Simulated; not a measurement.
**Barium, simple cubic: HSE06 after PBE**

How do the levels change when part of the exchange is made exact, and what does it cost? Spin polarisation is left out. The cell comes from an earlier PBE relaxation. Exact exchange is dear, so the k-mesh is coarse, and PBE is run on the same mesh for comparison.

Computed with the unnamed code (DFT, plane waves (420 eV) with PBE-made PAW files, scalar-relativistic; functionals as named at each step, unless a step says otherwise).

## 1. The starting structure

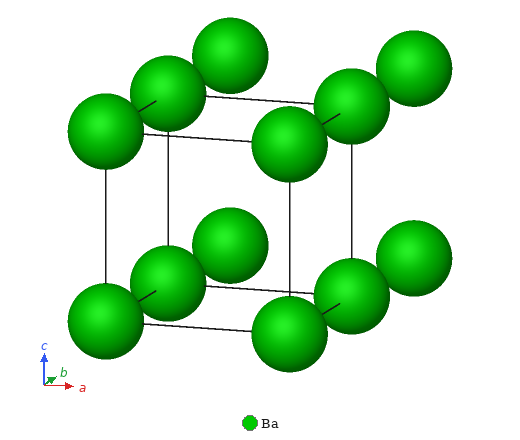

The structure, seen slightly off an axis (barium green). 1×2×1 cells are drawn. Any atoms on the faces are drawn again on the opposite ones.

As a file:

```
CELL_PARAMETERS angstrom
3.95415 0.00000 0.00000
0.00000 3.95415 0.00000
0.00000 0.00000 3.95415
ATOMIC_POSITIONS crystal
Ba 0.00000 0.00000 0.00000
```

## 2. PBE, coarse mesh

The run with PBE.

Contents of input.yaml:

```yaml
crystal:
  lattice:
    - [3.954145859, 0.0, 0.0]
    - [0.0, 3.954145859, 0.0]
    - [0.0, 0.0, 3.954145859]
  atoms:
    - { symbol: Ba, position: [0.0, 0.0, 0.0] }
hamiltonian:
  xc: pbe
  pseudopotentials:
    kind: paw
    paw:
      Ba: "pseudopotentials/Ba.paw"
basis:
  ecutwfc: 420
  fft_grid_basis: typed
kpoints:
  mp_grid: { grid: [4, 4, 4], shift: [0, 0, 0] }
magnetization:
  spin_polarized: false
scf:
  occupations: { method: fermi_dirac, width: 0.1 }
```

Launch:

```console
> dft run input.yaml --threads 4 --pin off --max-ram 8192MiB --backend cpu --events-out ev --progress --plain --runs-dir out
```

What it wrote:

```text
Warning: RAYON_NUM_THREADS=4 ignored (pool sized by the plan → 4); use --threads N
Engine: dft, aarch64-unknown-linux-gnu
Pseudopotentials: kind: paw
Pseudopotential: Ba, paw, valence charge 10, recommended cutoff 420 eV (normal), <dir>
Functional definition: PBE
  parameter kappa = 0.804
  parameter beta = 0.06672455060314922
  exchange = pbe_x(kappa = kappa, mu = beta*pi^2/3)
  correlation = pbe_c(beta = beta)
Crystal: 1 atoms, lattice volume = 61.824 Å³
Basis set: ecut = 420 eV, 1213 PW (Γ)
Bands: 9, of which v1, the nominal top of the filled ones, is band 5 counted from 1 (4 counted from 0)
Symmetry: 48 space group operations
Space group: Pm-3m (ITA 221), of the structure as read, at distance tolerance 4.0e-5 Å
k-points: 10 of 64
Non-local potential: Ba, projectors of the file, l = 0: 3, l = 1: 2, l = 2: 2, l = 3: 2
PAW form: soft (Blöchl's): semilocal exchange-correlation on the pseudo side does not see the compensation charge
PAW one-centre angular grid: Ba, 194 points (default); XC on 64 Gauss nodes
Initial density: superposition of atomic densities (neutral atoms: chi_scale 0, normalization atom), corrected by the library's trained network
Initial wavefunctions: pseudopotential atomic-orbital guess
Functional: x = pbe(κ = 0.804, μ = 0.2195149727645171), c = pbe(β = 0.06672455060314922)
SCF iter   1: F=—  HF=-5949.232315 eV  |F-HF|=—  |Δ(HF+E_count)|=         —  Δρ=1.60e-3  dr2=4.44e-3  ethr=1.77e-3  ⟨swp⟩=7.0  Hψ=831  notcnv=0
preconditioner: auto → none  [metal: Δε(μ)=0.164 eV  Ē_g=2.645 eV  σ=0.100 eV  W_gap=0.35  n_scr=6 (ndim 8)  ℏωp=6.7 eV  f_vac=0.000  D(μ)=1.89/eV (n_scr^D=18)  sad-step TF]
SCF iter   2: F=—  HF=-5949.232366 eV  |F-HF|=—  |Δ(HF+E_count)|=   5.15e-5  Δρ=1.17e-3  dr2=2.52e-3  ethr=4.44e-5  ⟨swp⟩=1.1  Hψ=171  notcnv=0
SCF iter   3: F=—  HF=-5949.232066 eV  |F-HF|=—  |Δ(HF+E_count)|=   3.00e-4  Δρ=4.71e-4  dr2=2.68e-4  ethr=2.52e-5  ⟨swp⟩=2.1  Hψ=125  notcnv=0
SCF iter   4: F=—  HF=-5949.232066 eV  |F-HF|=—  |Δ(HF+E_count)|=   3.25e-7  Δρ=1.64e-4  dr2=2.36e-5  ethr=2.68e-6  ⟨swp⟩=1.1  Hψ=93  notcnv=0
SCF iter   5: F=—  HF=-5949.232057 eV  |F-HF|=—  |Δ(HF+E_count)|=   9.44e-6  Δρ=2.57e-5  dr2=4.06e-7  ethr=2.36e-7  ⟨swp⟩=2.0  Hψ=142  notcnv=0
SCF iter   6: F=-5949.232057 eV  HF=-5949.232057 eV  |F-HF|=1.48e-9  |Δ(HF+E_count)|=   3.22e-8  Δρ=1.42e-6  dr2=1.20e-9  ethr=1.00e-9  ⟨swp⟩=2.9  Hψ=216  notcnv=0
SCF 1 converged in 6 iterations: F = -5949.232057 eV  dr2 = 1.20e-9
SCF converged after 6 iterations
Free energy (F): -5949.232057 eV
Harris-Foulkes:  -5949.232057 eV  (|F-HF|=1.48e-9)
Internal energy: -5949.167873 eV  (E = F + TS)
E sigma→0 (E₀):  -5949.199965 eV
Entropy (-TS):   -0.064184 eV (-64.184 meV/atom)
Fermi energy:    5.868349 eV
--- Per-component energies (eV) ---
  E_band       = -85.891859
  E_kinetic    = 166.887951
  E_local      = -387.733176  (includes V_loc(G=0)·N_el)
  E_nonlocal   = 57.100493
  E_hartree    = 123.734604
  E_xc         = -166.708793
  E_vxc        = -133.871510  (∫ρ·V_xc dr)
  E_paw        = -5225.825648  (= ΣΔE_a)
  E_vpaw       = -35.745157  (= ΣTr[D̂ρ^β])
  E_aug_tail   = -0.000002  (compensation charges beyond the density's cutoff)
  E_ewald      = -516.623302
  E_smearing   = -0.064184  (= −TS)
  E_closure    = -0.000000  (closes the sum)
  Σ components = -5949.232057   (vs F -5949.232057, Δ=0.00e0)
```

Wall time 0.26 s (4 threads of Arm Neoverse V1, shared host); peak memory 0.26 GiB.

## 3. HSE06, coarse mesh

The run with HSE06.

input.yaml: that of step 2 with these lines changed.

```diff
@@ -8,3 +8,3 @@
 hamiltonian:
-  xc: pbe
+  xc: hse06
   pseudopotentials:
```

Launch:

```console
> dft run input.yaml --threads 4 --pin off --max-ram 8192MiB --backend cpu --events-out ev --progress --plain --runs-dir out
```

What it wrote:

```text
Warning: RAYON_NUM_THREADS=4 ignored (pool sized by the plan → 4); use --threads N
[... 3 set-up lines as earlier in the session ...]
Functional definition: HSE06
  parameter a = 0.25
  parameter omega = 0.11/bohr
  exchange = pbe_x - a*pbe_x_sr(omega) + a*exact_x_sr(omega)
  correlation = pbe_c
Crystal: 1 atoms, lattice volume = 61.824 Å³
Basis set: ecut = 420 eV, 1213 PW (Γ)
Bands: 9, of which v1, the nominal top of the filled ones, is band 5 counted from 1 (4 counted from 0)
[... 2 set-up lines as earlier in the session ...]
k-points: 10 of 64
[... 2 set-up lines as earlier in the session ...]
PAW frozen core: Ba, regenerated for the run's functional, and the local potential with it (the file was generated under x = pbe(κ = 0.804, μ = 0.2195149727645171), c = pbe(β = 0.06672455060314922))
[... 3 set-up lines as earlier in the session ...]
Functional: x = pbe(κ = 0.804, μ = 0.2195149727645171), c = pbe(β = 0.06672455060314922), warm-up for x = pbe(κ = 0.804, μ = 0.2195149727645171) + 0.25 (exact − pbe) at short range (hse, ω = 0.20786987370883472 Å⁻¹), c = pbe(β = 0.06672455060314922); HSE06 as pw.x's `hse` composes it (authors' and Libxc's form: `xc: wpbeh`)
SCF iter   1: F=—  HF=-5949.232509 eV  |F-HF|=—  |Δ(HF+E_count)|=         —  Δρ=1.60e-3  dr2=4.73e-3  ethr=1.77e-3  ⟨swp⟩=12.9  Hψ=634  notcnv=0
preconditioner: auto → none  [metal: Δε(μ)=0.164 eV  Ē_g=2.648 eV  σ=0.100 eV  W_gap=0.35  n_scr=6 (ndim 8)  ℏωp=6.7 eV  f_vac=0.000  D(μ)=1.89/eV (n_scr^D=18)  sad-step TF]
SCF iter   2: F=—  HF=-5949.233071 eV  |F-HF|=—  |Δ(HF+E_count)|=   5.62e-4  Δρ=1.21e-3  dr2=2.70e-3  ethr=4.73e-5  ⟨swp⟩=4.1  Hψ=238  notcnv=0  defer=2
SCF iter   3: F=—  HF=-5949.232781 eV  |F-HF|=—  |Δ(HF+E_count)|=   2.91e-4  Δρ=4.44e-4  dr2=3.28e-4  ethr=2.70e-5  ⟨swp⟩=3.8  Hψ=190  notcnv=0  defer=2
iter 4 solved again at ethr=1.38e-7 eV; its pass at ethr=3.28e-6 eV (dr2=1.38e-5 eV) is discarded
SCF iter   4: F=—  HF=-5949.232793 eV  |F-HF|=—  |Δ(HF+E_count)|=   1.20e-5  Δρ=2.08e-4  dr2=2.36e-5  ethr=1.38e-7  ⟨swp⟩=4.7  Hψ=469  notcnv=0
eigensolver tolerance schedule calibrated: the retry pair's looser diagonalisation under-reported the residual by θ = 0.41 (0.30/decade); ethr = c·dr2/N_el runs at the constant in force after the calibration composes with the one it found (an armed cap, an earlier calibration), c = 1.1e-2
SCF iter   5: F=—  HF=-5949.232798 eV  |F-HF|=—  |Δ(HF+E_count)|=   5.20e-6  Δρ=1.75e-4  dr2=4.00e-5  ethr=2.60e-8  ⟨swp⟩=5.0  Hψ=343  notcnv=0
SCF iter   6: F=—  HF=-5949.232786 eV  |F-HF|=—  |Δ(HF+E_count)|=   1.16e-5  Δρ=1.13e-4  dr2=1.50e-5  ethr=2.60e-8  ⟨swp⟩=3.7  Hψ=231  notcnv=0
SCF iter   7: F=—  HF=-5949.232780 eV  |F-HF|=—  |Δ(HF+E_count)|=   6.70e-6  Δρ=2.19e-5  dr2=5.55e-7  ethr=1.66e-8  ⟨swp⟩=4.0  Hψ=262  notcnv=0
SCF iter   8: F=—  HF=-5949.232779 eV  |F-HF|=—  |Δ(HF+E_count)|=   2.44e-7  Δρ=2.23e-6  dr2=5.37e-9  ethr=6.12e-10  ⟨swp⟩=4.8  Hψ=276  notcnv=0
SCF iter   9: F=-5949.232779 eV  HF=-5949.232779 eV  |F-HF|=6.37e-12  |Δ(HF+E_count)|=   1.25e-9  Δρ=2.54e-7  dr2=1.96e-11  ethr=5.91e-12  ⟨swp⟩=5.2  Hψ=312  notcnv=0
SCF 1 converged in 9 iterations: F = -5949.232779 eV  dr2 = 1.96e-11
Initial density: handed on by an earlier stage of this run
Initial wavefunctions: those handed on with the density
Functional: x = pbe(κ = 0.804, μ = 0.2195149727645171) + 0.25 (exact − pbe) at short range (hse, ω = 0.20786987370883472 Å⁻¹), c = pbe(β = 0.06672455060314922); HSE06 as pw.x's `hse` composes it (authors' and Libxc's form: `xc: wpbeh`)
Exchange kernel: α = 0.2500, screened, ω = 0.2079 Å⁻¹, Wigner–Seitz truncation, v(0) = 1033.7295 eV·Å³, q-mesh 4×4×4, nearest image of the exchange supercell L = 15.82 Å, pair-density grid 18×18×18, without the augmentation charges, whose exchange is taken in its separable form by FFT convolution over the k-point mesh (sized by the pseudopotential files, 27×27×27 at the most), smooth part of the exact exchange by density-matrix convolution
Frozen-core exchange: fock
iter 1 solved again at ethr=7.57e-6 eV; its pass at ethr=1.00e-1 eV (dr2=6.87e-3 eV) is discarded
SCF iter   1: F=—  HF=-5954.027688 eV  |F-HF|=—  |Δ(HF+E_count)|=         —  Δρ=2.42e-3  dr2=1.19e-2  ethr=7.57e-6  ⟨swp⟩=7.6  Hψ=588  notcnv=0
preconditioner: auto → none  [insulator: Δε(μ)=0.376 eV  Ē_g=3.177 eV  σ=0.100 eV  W_gap=0.64  n_scr=6 (ndim 8)  ℏωp=6.7 eV  f_vac=0.000  D(μ)=0.70/eV (n_scr^D=0)]
SCF iter   2: F=—  HF=-5954.023804 eV  |F-HF|=—  |Δ(HF+E_count)|=   3.88e-3  Δρ=9.33e-4  dr2=2.36e-3  ethr=7.57e-6  ⟨swp⟩=4.1  Hψ=233  notcnv=0
SCF iter   3: F=—  HF=-5954.029248 eV  |F-HF|=—  |Δ(HF+E_count)|=   5.44e-3  Δρ=5.31e-4  dr2=5.27e-4  ethr=1.33e-6  ⟨swp⟩=5.1  Hψ=269  notcnv=0
SCF iter   4: F=—  HF=-5954.029137 eV  |F-HF|=—  |Δ(HF+E_count)|=   1.11e-4  Δρ=9.33e-5  dr2=2.50e-5  ethr=4.51e-7  ⟨swp⟩=3.9  Hψ=207  notcnv=0
SCF iter   5: F=-5954.029235 eV  HF=-5954.029236 eV  |F-HF|=1.01e-6  |Δ(HF+E_count)|=   9.85e-5  Δρ=5.73e-5  dr2=4.75e-6  ethr=9.60e-9  ⟨swp⟩=5.5  Hψ=374  notcnv=0
SCF 2 stopped early in 5 iterations: F = -5954.029235 eV  dr2 = 4.75e-6
hybrid outer 1: dexx = +6.845e-3 eV, tail = 1.17e-5 eV
Exchange kernel: α = 0.2500, screened, ω = 0.2079 Å⁻¹, Wigner–Seitz truncation, v(0) = 1033.7295 eV·Å³, q-mesh 4×4×4, nearest image of the exchange supercell L = 15.82 Å, pair-density grid 18×18×18, without the augmentation charges, whose exchange is taken in its separable form by FFT convolution over the k-point mesh (sized by the pseudopotential files, 27×27×27 at the most), smooth part of the exact exchange by density-matrix convolution
Frozen-core exchange: fock
SCF iter   1: F=—  HF=-5954.029274 eV  |F-HF|=—  |Δ(HF+E_count)|=         —  Δρ=1.59e-5  dr2=1.59e-7  ethr=5.85e-7  ⟨swp⟩=5.2  Hψ=237  notcnv=0
preconditioner: auto → none  [insulator: Δε(μ)=0.391 eV  Ē_g=3.171 eV  σ=0.100 eV  W_gap=0.63  n_scr=6 (ndim 8)  ℏωp=6.7 eV  f_vac=0.000  D(μ)=0.62/eV (n_scr^D=0)]
SCF iter   2: F=-5954.029274 eV  HF=-5954.029274 eV  |F-HF|=1.48e-8  |Δ(HF+E_count)|=   2.19e-7  Δρ=1.23e-5  dr2=7.00e-8  ethr=1.44e-9  ⟨swp⟩=4.8  Hψ=278  notcnv=0
SCF 3 converged in 2 iterations: F = -5954.029274 eV  dr2 = 7.00e-8
hybrid outer 2: dexx = +1.390e-7 eV, tail = 1.54e-7 eV, Δε = 1.11e-3 eV (about 2.37e-4 eV left of the loop's levels)
hybrid SCF converged: 2 outer / 7 inner (+9 warm-up), last move |dexx| = 1.39e-7 eV, tail = 1.54e-7 eV
Stability not checked: this state was not tested for a lower state beside it, because the functional holds exact exchange (a hybrid, or Hartree-Fock), whose exchange loop this test does not read (fock_operator; see scf.lower_state_search)
Free energy (F): -5954.029274 eV
Frozen-core exchange: fock
Harris-Foulkes:  -5954.029274 eV  (|F-HF|=1.48e-8)
Internal energy: -5954.004890 eV  (E = F + TS)
E sigma→0 (E₀):  -5954.017082 eV
Entropy (-TS):   -0.024384 eV (-24.384 meV/atom)
Fermi energy:    5.981267 eV
--- Per-component energies (eV) ---
  E_band       = -99.235222
  E_kinetic    = 166.516121
  E_local      = -385.815305  (includes V_loc(G=0)·N_el)
  E_nonlocal   = 56.711385
  E_hartree    = 122.498967
  E_xc         = -134.137697
  E_vxc        = -107.642969  (∫ρ·V_xc dr)
  E_exx        = -18.110910  (= α·E_x^exact, valence–valence)
  E_paw        = -5244.895921  (= ΣΔE_a)
  E_vpaw       = -37.782281  (= ΣTr[D̂ρ^β])
  E_aug_tail   = -0.000002  (compensation charges beyond the density's cutoff)
  E_ewald      = -516.623302
  E_core_change = -0.148227  (= ΣΔE_core)
  E_smearing   = -0.024384  (= −TS)
  E_closure    = -0.000000  (closes the sum)
  Σ components = -5954.029274   (vs F -5954.029274, Δ=0.00e0)
--- Band table (eV; the first three rows and the last of 10) ---
  k-point 0: bands = ["-25.6683", "-9.4240", "-9.4240", "-9.4240", "2.8913", "6.3883", "6.3883", "11.4084"]
  k-point 1: bands = ["-25.6356", "-9.8243", "-9.3885", "-9.3885", "3.8478", "6.6669", "7.0698", "9.8313"]
  k-point 2: bands = ["-25.6025", "-10.1894", "-9.3523", "-9.3523", "5.3478", "6.5711", "7.0108", "8.9830"]
  k-point 9: bands = ["-25.4799", "-9.9530", "-9.9530", "-9.9530", "6.0537", "6.0537", "6.0537", "9.6351"]
  guard bands above this table: 1 of the run's 9 bands, where the rule asks 2: the bands that hold charge and the lowest empty level above them stay in the table. The solve was not asked for them (output.publish_guard_bands: true or output.eigenvalues: true publishes all)
```

Wall time 4.1 s (4 threads of Arm Neoverse V1, shared host); peak memory 0.79 GiB.

## 4. The functionals compared

```tsv
functional	gap on the mesh	Fermi energy (eV)	SCF cycles	exchange loops	CPU time
PBE	none (levels filled in part)	5.868	6	-	0.63 s
HSE06	none (levels filled in part)	5.981	16	2	12 s
```

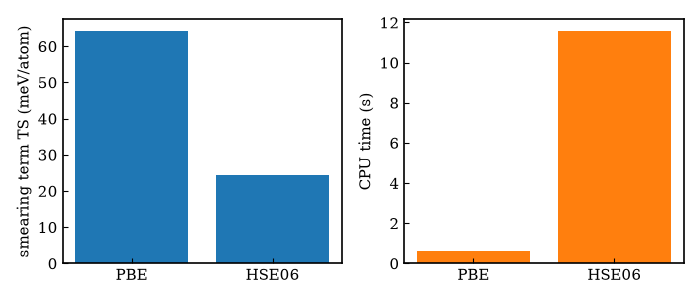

Smearing term and CPU time by functional.

## 5. Summary of results

| quantity | value |
| --- | --- |
| PBE: gap | none (levels filled in part) |
| HSE06: gap | none (levels filled in part) |
| HSE06: SCF cycles, exchange loops | 16, 2 |
| HSE06: CPU time over that of PBE | 18 |
| HSE06: relative to bcc | +264 meV/atom |

In words: Neither PBE nor HSE06 shows a clean gap on this mesh. The hybrid took 18 times as much CPU time as PBE on the same settings. The exchange operator of HSE06 was renewed in 2 outer loops. The dense-mesh value adds -32.1 meV/atom, the change that PBE shows between the coarse mesh and its own dense run (not shown). Under HSE06 it lies 264 meV/atom above bcc (computed apart in the same way); on such meshes a few tens of meV are uncertain for metals. The total energies in the logs cannot be compared from one functional to another.
